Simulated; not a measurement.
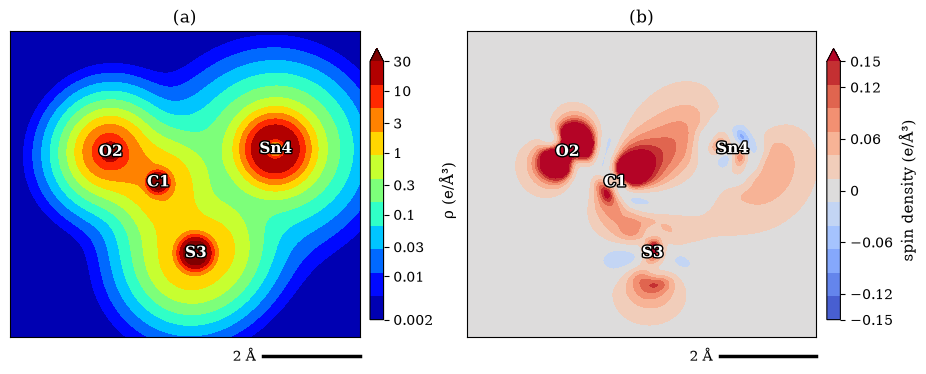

Figure 1: COSSn (SMILES O=[C]1[S]=[Sn]1) (triplet). (a) electron density; (b) spin density (α minus β) on the molecular plane.

Geometry: PBE0-D3(BJ)/def2-SVP; core potentials replace the inner electrons of Sn.

Method: isolated molecule in a Gaussian basis; Kohn-Sham density functional theory, functional PBE0.

### What do the fields say about this system?

The section cuts through C, O, S and Sn sites.
C–O (1.17 Å): the density is about 3.7 e/Å³ at the midpoint.
C–S (1.66 Å): ρ at the midpoint is about 1.5 e/Å³.
C–Sn (2.53 Å): ρ is about 0.31 e/Å³ halfway.
Sn–S (2.72 Å): ρ at the midpoint is about 0.31 e/Å³.
The unpaired spin (2 electrons) lies mostly on Sn4 (about 1.4), C1 (about 0.2), S3 (about 0.2) and O2 (about 0.2), in electrons by Hirshfeld's partition.

Cost: the run behind this (4 atoms in its input) took 19 s on one thread of Arm Neoverse V1. The host was shared, so the time is rough. The program was a development build.
